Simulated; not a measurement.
CH₂BGaN (SMILES B[C][N][Ga]) (doublet)

The calculation's input:

```
crystal:
  periodic: [false, false, false]
  atoms:
    - {symbol: C, position_ang: [-0.070315, -1.561666, -1.439983]}
    - {symbol: B, position_ang: [-1.521352, -1.657686, -1.770779]}
    - {symbol: Ga, position_ang: [3.038642, -1.355761, -0.730231]}
    - {symbol: "N", position_ang: [1.100761, -1.484164, -1.172939]}
    - {symbol: H, position_ang: [-2.090426, -2.712918, -1.593960]}
    - {symbol: H, position_ang: [-2.085625, -0.677465, -2.205960]}
basis:
  gaussian:
    orbitals: def2-TZVPD
magnetization:
  spin_polarized: true
  initial_magnetization: 1
hamiltonian:
  xc: {name: PBE0}
output: {forces: true, orbitals: {seedname: orbitals}}
```

Run with:

```sh
dft run input.yaml --threads 2 --pin off --max-ram 4350MiB --events-out events.jsonl --progress --plain --runs-dir runs
```

Geometry: BLYP-D3(BJ)/def2-SVP.

Method: isolated molecule in a Gaussian basis; Kohn-Sham density functional theory, functional PBE0.

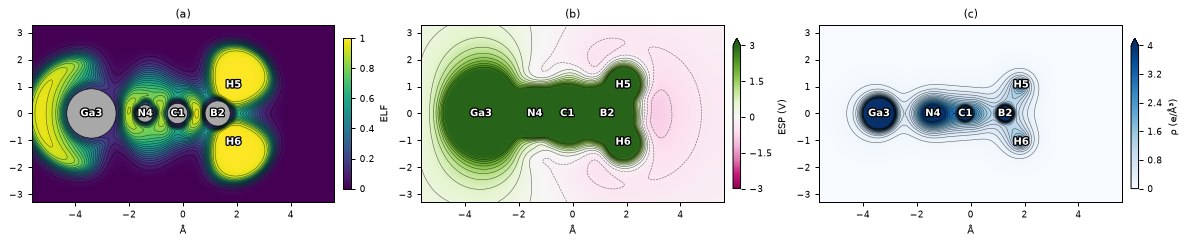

Figure 1. (a) electron localisation function; (b) molecular electrostatic potential; (c) total electron density on the molecular plane. Grey discs cover the atomic cores in the ELF map.

Question: Read the bonding off the picture.

Answer: The section cuts through C, B, Ga, N and H sites.
C–N (1.20 Å): ρ is about 3.3 e/Å³ halfway; the ELF peaks at about 0.85 between the atoms: a multiple bond.
C–B (1.49 Å): ρ at the midpoint is about 1.5 e/Å³; the ELF peaks at about 0.95 between the atoms: localised, covalent bonding.
Ga–N (1.99 Å): the density is about 0.6 e/Å³ at the midpoint; the ELF peaks at about 0.90 in the valence shell of N, 0.6 Å from its nucleus, and is about 0.30 at the midpoint.
B–H (1.21 Å): the density is about 1.2 e/Å³ at the midpoint; the ELF climbs to about 1 towards the hydrogen, as it does in any bond to H (a covalent bond by its length).
In this plane, outside the dense part of the molecule, the potential is most negative (−0.9 V) near H5 and H6.

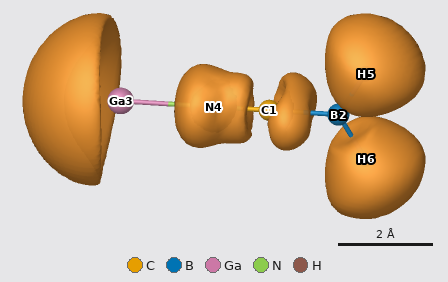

Figure 2. Isosurface of the ELF at 0.75 (orange), seen at a tilt. Core shells and regions of very low density are left out.

Question: Where are the electrons localised?

Answer: At this value the surface marks out one region between bonded B–C atoms (shared pairs), two regions around hydrogen nuclei, one region on N in which the atom's valence shell and bonds are merged and one lobe on Ga, pointing away from the bonds (non-bonding electrons).

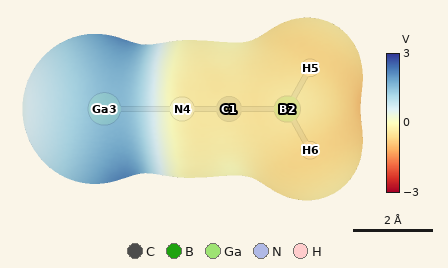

Figure 3. The molecular electrostatic potential painted on the density surface at 0.002 e/bohr³, seen at a tilt; red is negative and blue positive.

Question: Which sites attract a positive test charge, and which a negative one?

Answer: A positive charge is drawn to the negative regions and a negative charge to the positive ones. The most negative region (about −0.9 V) lies over H6, the most positive (about +2.2 V) over Ga3.

Question: How polar is the molecule by this calculation?

Answer: Its dipole moment is 3.90 D.

Timing: the run behind this (6 atoms in its input) took 8.1 s on 2 threads of Intel Xeon at 2.7 GHz. The host was shared, and the program was a development build.
